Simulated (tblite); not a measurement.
## Geometry relaxation, with input and output: C5H9OPSi (part 1 of 4)

C5H9OPSi, SMILES P[SiH2]Cc1ccco1, computed with GFN2-xTB geometry optimisation, gas phase (tblite 0.8.0).

It belongs to a series of runs on one base structure; here: constitutional isomer.

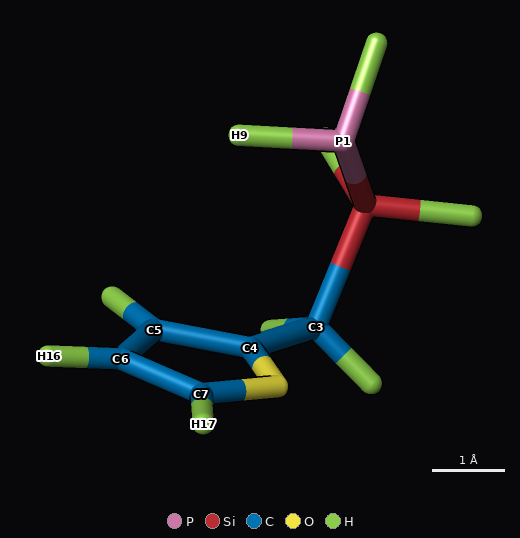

**Figure 1.** The input geometry (stick view, seen at a tilt; atoms are numbered from 1 in the order of the input). Bond lengths as drawn: C–C 1.37 to 1.49 Å, C–H 1.09 to 1.11 Å, C–O 1.30 to 1.34 Å, C–Si 1.85 Å, H–P 1.44 to 1.46 Å, H–Si 1.45 to 1.50 Å and P–Si 2.23 Å.

## Input
```
{"job": {"kind": "relax", "xc": "GFN2-xTB", "basis": "xTB"}, "charge": 0, "multiplicity": 1}
P      1.932200     1.102200     1.270900
Si     2.017200    -0.740300     0.023100
C      0.353200    -1.514600    -0.194000
C     -0.730800    -0.570300     0.215700
C     -1.341100     0.332100    -0.607200
C     -2.276700     1.001600     0.147100
C     -2.162600     0.445100     1.420300
O     -1.244800    -0.480500     1.450100
H      1.089000     2.022900     0.509500
H      3.263000     1.662100     1.234000
H      2.652100    -0.359400    -1.220700
H      2.830800    -1.742400     0.780300
H      0.207600    -1.704600    -1.269400
H      0.231500    -2.454800     0.371800
H     -1.117900     0.491100    -1.673900
H     -2.959100     1.797700    -0.132300
H     -2.750500     0.724200     2.314300
```

The first line tells a small driver script what to run in tblite; the rest is the geometry in Å.

Launch command:
```bash
OMP_NUM_THREADS=1 python <driver script> task.json out
```

## The program's output
```
step      E/eV     max force
  0    -641.25517    2.930
  1    -641.51327    1.192
  2    -641.60318    0.967
  3    -641.73162    0.891
  4    -641.79348    0.740
  5    -641.83195    0.369
  6    -641.84365    0.251
  7    -641.85307    0.212
  8    -641.86065    0.229
  9    -641.86936    0.204
 10    -641.87567    0.194
 11    -641.88131    0.223
 12    -641.88723    0.183
 13    -641.89332    0.178
 14    -641.89821    0.174
 15    -641.90115    0.110
 16    -641.90272    0.083
 17    -641.90382    0.090
 18    -641.90477    0.072
 19    -641.90555    0.075
 20    -641.90628    0.082
 21    -641.90706    0.077
 22    -641.90786    0.079
 23    -641.90849    0.051
 24    -641.90893    0.046
 25    -641.90934    0.044
 26    -641.90987    0.065
 27    -641.91060    0.077
 28    -641.91140    0.063
 29    -641.91202    0.059
 30    -641.91246    0.053
 31    -641.91283    0.052
 32    -641.91321    0.049
 33    -641.91360    0.064
 34    -641.91405    0.073
 35    -641.91462    0.065
 36    -641.91532    0.069
 37    -641.91602    0.070
 38    -641.91664    0.070
 39    -641.91730    0.076
 40    -641.91818    0.078
 41    -641.91930    0.095
 42    -641.92043    0.092
 43    -641.92139    0.078
 44    -641.92238    0.097
 45    -641.92376    0.109
 46    -641.92574    0.125
 47    -641.92796    0.136
 48    -641.92986    0.100
 49    -641.93123    0.084
 50    -641.93232    0.078
 51    -641.93346    0.078
 52    -641.93462    0.080
 53    -641.93562    0.128
 54    -641.93721    0.119
 55    -641.93923    0.113
 56    -641.94287    0.121
 57    -641.94412    0.110
 58    -641.94627    0.107
 59    -641.94781    0.113
 60    -641.94970    0.119
 61    -641.95096    0.120
 62    -641.95182    0.078
 63    -641.95240    0.058
 64    -641.95304    0.059
 65    -641.95374    0.098
 66    -641.95480    0.112
 67    -641.95597    0.083
 68    -641.95709    0.086
 69    -641.95802    0.078
 70    -641.95891    0.070
 71    -641.95988    0.074
 72    -641.96083    0.077
 73    -641.96160    0.078
 74    -641.96222    0.062
 75    -641.96278    0.057
 76    -641.96336    0.068
 77    -641.96401    0.075
 78    -641.96465    0.066
 79    -641.96517    0.061
 80    -641.96561    0.071
 81    -641.96606    0.075
 82    -641.96670    0.071
 83    -641.96769    0.076
 84    -641.96900    0.097
 85    -641.97014    0.074
 86    -641.97072    0.051
 87    -641.97097    0.049
 88    -641.97124    0.058
 89    -641.97173    0.072
 90    -641.97249    0.079
 91    -641.97345    0.102
 92    -641.97438    0.120
 93    -641.97530    0.112
 94    -641.97635    0.095
 95    -641.97820    0.116
 96    -641.98006    0.156
 97    -641.98234    0.146
 98    -641.98382    0.144
 99    -641.98534    0.102
100    -641.98632    0.073
101    -641.98752    0.073
102    -641.98820    0.069
103    -641.98928    0.102
104    -641.99029    0.092
105    -641.99123    0.064
106    -641.99169    0.060
107    -641.99192    0.047
108    -641.99210    0.041
109    -641.99237    0.052
110    -641.99264    0.048
111    -641.99290    0.042
112    -641.99310    0.036
113    -641.99324    0.024
114    -641.99333    0.020
115    -641.99341    0.021
116    -641.99347    0.018
117    -641.99354    0.018
118    -641.99362    0.018
119    -641.99370    0.015
120    -641.99377    0.014
121    -641.99381    0.014
122    -641.99384    0.013
123    -641.99386    0.013
124    -641.99390    0.017
125    -641.99396    0.018
126    -641.99401    0.023
127    -641.99407    0.018
128    -641.99414    0.019
129    -641.99423    0.020
130    -641.99435    0.034
131    -641.99452    0.051
132    -641.99475    0.061
133    -641.99506    0.063
134    -641.99544    0.051
135    -641.99581    0.034
136    -641.99600    0.030
137    -641.99619    0.028
138    -641.99646    0.029
139    -641.99671    0.029
140    -641.99688    0.022
141    -641.99696    0.014
142    -641.99700    0.012
143    -641.99704    0.013
144    -641.99708    0.015
145    -641.99712    0.012
146    -641.99715    0.010
147    -641.99717    0.006
```

## Trajectory as extended XYZ (Å, eV, eV/Å), 48 of the 148 frames kept, from step=0 to step=147
```
17
Properties=species:S:1:pos:R:3:forces:R:3 step=0 energy=-641.25517
P     1.9322    1.1022    1.2709   -0.5300   0.6430   0.8210
Si    2.0172   -0.7403    0.0231    1.8020   0.3780   0.7130
C     0.3532   -1.5146   -0.1940   -1.5880  -0.5570   0.0270
C    -0.7308   -0.5703    0.2157    0.3650  -0.2930  -0.7090
C    -1.3411    0.3321   -0.6072    0.7900  -0.0980  -1.8200
C    -2.2767    1.0016    0.1471   -1.0690   0.5040   1.9230
C    -2.1626    0.4451    1.4203   -1.9780   2.1350  -0.3420
O    -1.2448   -0.4805    1.4501    1.0100  -1.0970   0.1970
H     1.0890    2.0229    0.5095    1.2370  -0.6680   0.2500
H     3.2630    1.6621    1.2340   -1.0650  -0.2290  -0.6550
H     2.6521   -0.3594   -1.2207    0.1340  -0.1870  -0.5000
H     2.8308   -1.7424    0.7803   -0.0910   0.4040  -0.2510
H     0.2076   -1.7046   -1.2694   -0.0690  -0.2100   0.4470
H     0.2315   -2.4548    0.3718    0.1680   0.3410  -0.3450
H    -1.1179    0.4911   -1.6739   -0.1610  -0.1880   0.8470
H    -2.9591    1.7977   -0.1323    0.3190  -0.3800   0.0510
H    -2.7505    0.7242    2.3143    0.7260  -0.4980  -0.6500
17
Properties=species:S:1:pos:R:3:forces:R:3 step=3 energy=-641.73162
P     1.8966    1.1308    1.3395   -0.0920  -0.5350   0.7060
Si    2.0841   -0.7154    0.0605   -0.5820   0.3660  -0.2170
C     0.3175   -1.5193   -0.1935    0.6900   0.2980   0.1220
C    -0.7387   -0.5699    0.1813   -0.2020  -0.0070   0.3020
C    -1.3435    0.3424   -0.6204   -0.0330   0.1530  -0.4350
C    -2.2911    1.0148    0.1776   -0.0820   0.1960  -0.1230
C    -2.1901    0.4786    1.4148    0.1970  -0.1240  -0.0550
O    -1.2411   -0.4822    1.4361    0.0760  -0.1310  -0.0720
H     1.1792    1.9796    0.5201    0.3620   0.0230  -0.2990
H     3.1835    1.6489    1.1826   -0.3810   0.0360  -0.3740
H     2.6615   -0.3751   -1.2545   -0.0230  -0.1660   0.0790
H     2.8374   -1.7236    0.7715    0.3760  -0.1260   0.1730
H     0.2007   -1.7257   -1.2511   -0.0090  -0.1880  -0.1070
H     0.2376   -2.4494    0.3604   -0.0060   0.0050   0.0660
H    -1.1227    0.4869   -1.6601   -0.1130   0.0730   0.0090
H    -2.9525    1.7885   -0.1326   -0.1690   0.2010  -0.0660
H    -2.7253    0.7019    2.3075   -0.0080  -0.0750   0.2900
17
Properties=species:S:1:pos:R:3:forces:R:3 step=6 energy=-641.84365
P     1.8687    1.1093    1.4204   -0.0240  -0.1150  -0.1510
Si    2.0785   -0.6863    0.0695   -0.1250  -0.1560   0.0340
C     0.3406   -1.5019   -0.1897   -0.0780  -0.0150  -0.0460
C    -0.7509   -0.5677    0.1719    0.1330   0.0140  -0.0520
C    -1.3533    0.3537   -0.6308   -0.0120  -0.0280  -0.0330
C    -2.2961    1.0300    0.1757   -0.0150  -0.0080   0.0040
C    -2.1852    0.4806    1.4128   -0.0400   0.0390   0.0110
O    -1.2427   -0.4844    1.4240    0.0150  -0.0360  -0.0090
H     1.2525    1.9539    0.5059   -0.0170  -0.1260  -0.0060
H     3.1163    1.6429    1.1301   -0.0050  -0.0720   0.0180
H     2.6635   -0.3953   -1.2625   -0.0790  -0.0420   0.2350
H     2.8661   -1.7144    0.7744    0.0920   0.1940  -0.0710
H     0.2002   -1.7486   -1.2435    0.1390  -0.0010   0.0320
H     0.2433   -2.4402    0.3607    0.0980   0.2000   0.1020
H    -1.1327    0.4940   -1.6668   -0.0970   0.1080  -0.1190
H    -2.9644    1.8023   -0.1371   -0.0600   0.0990   0.0270
H    -2.7113    0.6841    2.3246    0.0750  -0.0560   0.0240
17
Properties=species:S:1:pos:R:3:forces:R:3 step=9 energy=-641.86936
P     1.8613    1.0862    1.4166   -0.0080   0.0910  -0.0330
Si    2.0590   -0.6990    0.0759    0.1580   0.0290   0.1030
C     0.3396   -1.4978   -0.1938   -0.0590   0.0120   0.0230
C    -0.7440   -0.5600    0.1642   -0.1460   0.0760  -0.1200
C    -1.3573    0.3546   -0.6401   -0.1070   0.1420   0.0310
C    -2.3010    1.0338    0.1740    0.0050  -0.0140  -0.0270
C    -2.1847    0.4817    1.4107    0.0340  -0.0540  -0.0100
O    -1.2405   -0.4870    1.4172   -0.0010   0.1220  -0.1170
H     1.2601    1.9322    0.4990   -0.1050  -0.0990  -0.0250
H     3.1039    1.6297    1.1233    0.0130  -0.1310   0.0530
H     2.6530   -0.4048   -1.2317    0.0190   0.0230  -0.0620
H     2.8885   -1.6877    0.7674    0.1140   0.0110   0.0310
H     0.2195   -1.7551   -1.2424    0.0300  -0.0640  -0.0680
H     0.2568   -2.4148    0.3795   -0.0220  -0.0570   0.1370
H    -1.1503    0.5110   -1.6814   -0.0780   0.0320   0.0550
H    -2.9721    1.8157   -0.1323    0.0940  -0.0970   0.0760
H    -2.6988    0.6733    2.3332    0.0590  -0.0210  -0.0440
17
Properties=species:S:1:pos:R:3:forces:R:3 step=13 energy=-641.89332
P     1.8452    1.0780    1.4225   -0.0560   0.0220   0.0760
Si    2.0656   -0.7047    0.0980    0.0240  -0.0290  -0.0670
C     0.3345   -1.4932   -0.1944    0.1080  -0.0160   0.0020
C    -0.7567   -0.5465    0.1297    0.1260  -0.0680   0.0000
C    -1.3783    0.3798   -0.6540    0.0820  -0.1270  -0.0660
C    -2.3103    1.0390    0.1769   -0.0570   0.1000  -0.0220
C    -2.1798    0.4788    1.4047    0.0200   0.0140   0.0980
O    -1.2317   -0.4757    1.3889    0.0540  -0.1280   0.0380
H     1.2454    1.8882    0.4784   -0.0860   0.0000  -0.0530
H     3.0948    1.5877    1.1237    0.0650  -0.0050   0.0370
H     2.6478   -0.4099   -1.2161    0.0290   0.0430  -0.0600
H     2.9448   -1.6612    0.7719    0.0310  -0.0400   0.0460
H     0.2465   -1.7793   -1.2437   -0.0070  -0.0690   0.1350
H     0.2606   -2.3899    0.4228   -0.1310   0.0840  -0.0780
H    -1.1889    0.5409   -1.6932   -0.0520   0.0740  -0.1080
H    -2.9728    1.8224   -0.1142   -0.1320   0.1190   0.0000
H    -2.6738    0.6574    2.3376   -0.0180   0.0260   0.0230
17
Properties=species:S:1:pos:R:3:forces:R:3 step=16 energy=-641.90272
P     1.8356    1.0795    1.4279   -0.0050  -0.0380  -0.0680
Si    2.0751   -0.7080    0.1010    0.0550  -0.0130  -0.0030
C     0.3428   -1.4922   -0.1931    0.0080   0.0220   0.0090
C    -0.7533   -0.5450    0.1160    0.0390   0.0680   0.0220
C    -1.3832    0.3822   -0.6628   -0.0190  -0.0060   0.0070
C    -2.3143    1.0445    0.1780    0.0430  -0.0240  -0.0130
C    -2.1733    0.4784    1.4052    0.0260   0.0170  -0.0310
O    -1.2245   -0.4792    1.3794   -0.0270   0.0170  -0.0080
H     1.2261    1.8717    0.4656    0.0350  -0.0230   0.0300
H     3.0998    1.5697    1.1316   -0.0690   0.0320   0.0320
H     2.6500   -0.4053   -1.2190    0.0110   0.0250   0.0100
H     2.9694   -1.6574    0.7795   -0.0560   0.0240  -0.0220
H     0.2557   -1.7972   -1.2338    0.0110  -0.0680   0.0160
H     0.2464   -2.3765    0.4342   -0.0600  -0.0010  -0.0110
H    -1.2096    0.5590   -1.7054   -0.0280   0.0080   0.0070
H    -2.9833    1.8330   -0.1053    0.0110  -0.0420   0.0410
H    -2.6663    0.6550    2.3407    0.0260   0.0010  -0.0170
17
Properties=species:S:1:pos:R:3:forces:R:3 step=19 energy=-641.90555
P     1.8304    1.0728    1.4247   -0.0150  -0.0460   0.0210
Si    2.0818   -0.7103    0.1002   -0.0450   0.0030  -0.0420
C     0.3469   -1.4897   -0.1920   -0.0210  -0.0240  -0.0030
C    -0.7466   -0.5375    0.1133   -0.0150  -0.0060  -0.0280
C    -1.3856    0.3825   -0.6667    0.0170   0.0530  -0.0030
C    -2.3124    1.0454    0.1768   -0.0120  -0.0090   0.0190
C    -2.1688    0.4802    1.4033    0.0000  -0.0140  -0.0020
O    -1.2233   -0.4788    1.3754    0.0620   0.0420  -0.0090
H     1.2257    1.8633    0.4637   -0.0020   0.0150  -0.0190
H     3.0914    1.5686    1.1370   -0.0220   0.0460   0.0270
H     2.6523   -0.4010   -1.2183    0.0260   0.0210  -0.0160
H     2.9722   -1.6536    0.7799    0.0060  -0.0420   0.0160
H     0.2605   -1.8116   -1.2277    0.0040  -0.0060  -0.0100
H     0.2349   -2.3705    0.4371   -0.0080  -0.0050   0.0430
H    -1.2202    0.5662   -1.7094    0.0020  -0.0170   0.0100
H    -2.9863    1.8321   -0.0977    0.0110  -0.0250   0.0030
H    -2.6600    0.6539    2.3400    0.0120   0.0130  -0.0070
17
Properties=species:S:1:pos:R:3:forces:R:3 step=22 energy=-641.90786
P     1.8232    1.0619    1.4225   -0.0310   0.0350   0.0110
Si    2.0838   -0.7139    0.0932    0.0020  -0.0440   0.0000
C     0.3466   -1.4918   -0.1916   -0.0120  -0.0290  -0.0210
C    -0.7421   -0.5309    0.1063    0.0150  -0.0270  -0.0080
C    -1.3849    0.3898   -0.6694    0.0230  -0.0230  -0.0040
C    -2.3119    1.0446    0.1779   -0.0100   0.0140   0.0020
C    -2.1633    0.4794    1.4022    0.0270   0.0040   0.0250
O    -1.2120   -0.4719    1.3708    0.0480  -0.0130   0.0190
H     1.2234    1.8577    0.4603   -0.0040  -0.0100   0.0110
H     3.0806    1.5752    1.1485   -0.0190   0.0140   0.0290
H     2.6591   -0.3928   -1.2211    0.0100  -0.0020  -0.0050
H     2.9735   -1.6567    0.7818   -0.0260  -0.0070  -0.0290
H     0.2649   -1.8262   -1.2238   -0.0240   0.0100  -0.0140
H     0.2222   -2.3659    0.4465    0.0320   0.0270   0.0270
H    -1.2295    0.5702   -1.7126    0.0190   0.0020  -0.0440
H    -2.9882    1.8276   -0.0902   -0.0530   0.0470  -0.0350
H    -2.6524    0.6557    2.3382    0.0030   0.0040   0.0360
17
Properties=species:S:1:pos:R:3:forces:R:3 step=25 energy=-641.90934
P     1.8161    1.0576    1.4224   -0.0150   0.0010  -0.0020
Si    2.0834   -0.7188    0.0880    0.0120   0.0360   0.0160
C     0.3454   -1.4958   -0.1939    0.0180   0.0200  -0.0080
C    -0.7383   -0.5296    0.1030    0.0000   0.0170   0.0080
C    -1.3823    0.3920   -0.6711   -0.0330  -0.0170  -0.0050
C    -2.3117    1.0451    0.1786    0.0190   0.0050  -0.0090
C    -2.1570    0.4803    1.4038    0.0220   0.0380  -0.0060
O    -1.2009   -0.4678    1.3706   -0.0260   0.0140  -0.0100
H     1.2226    1.8555    0.4599   -0.0300  -0.0020  -0.0060
H     3.0710    1.5831    1.1589   -0.0130  -0.0120   0.0290
H     2.6642   -0.3885   -1.2229   -0.0070  -0.0170   0.0130
H     2.9692   -1.6614    0.7791   -0.0070  -0.0210  -0.0230
H     0.2631   -1.8330   -1.2246   -0.0350  -0.0150  -0.0110
H     0.2195   -2.3619    0.4545    0.0320   0.0050  -0.0020
H    -1.2307    0.5706   -1.7170    0.0080  -0.0060   0.0180
H    -2.9933    1.8273   -0.0902    0.0170  -0.0320  -0.0020
H    -2.6472    0.6572    2.3406    0.0380  -0.0120   0.0010
17
Properties=species:S:1:pos:R:3:forces:R:3 step=28 energy=-641.91140
P     1.8000    1.0530    1.4236   -0.0190  -0.0450   0.0180
Si    2.0861   -0.7193    0.0850   -0.0420   0.0440  -0.0150
C     0.3472   -1.4975   -0.1994   -0.0030   0.0430   0.0180
C    -0.7326   -0.5254    0.0979   -0.0220  -0.0060  -0.0040
C    -1.3852    0.3905   -0.6759    0.0070   0.0150  -0.0020
C    -2.3083    1.0481    0.1781    0.0050  -0.0140   0.0010
C    -2.1422    0.4901    1.4054   -0.0180  -0.0060  -0.0220
O    -1.1883   -0.4596    1.3680    0.0090   0.0210  -0.0100
H     1.2136    1.8493    0.4571   -0.0380   0.0140  -0.0250
H     3.0534    1.5897    1.1810    0.0040  -0.0140   0.0150
H     2.6702   -0.3868   -1.2226   -0.0010  -0.0070  -0.0010
H     2.9631   -1.6721    0.7693    0.0210  -0.0260   0.0040
H     0.2530   -1.8468   -1.2268    0.0040   0.0020   0.0550
H     0.2243   -2.3521    0.4663    0.0230   0.0050  -0.0550
H    -1.2320    0.5713   -1.7218   -0.0180  -0.0200   0.0330
H    -2.9992    1.8228   -0.0915    0.0470  -0.0330   0.0080
H    -2.6300    0.6567    2.3458    0.0400   0.0260  -0.0190
```

Time and hardware: the GFN2-xTB geometry optimisation behind this (17 atoms in its input) took 2.1 s (wall time) on one thread of Arm Neoverse N1, with a peak memory of 0.18 GiB. The host was shared with other jobs, which can slow a run.
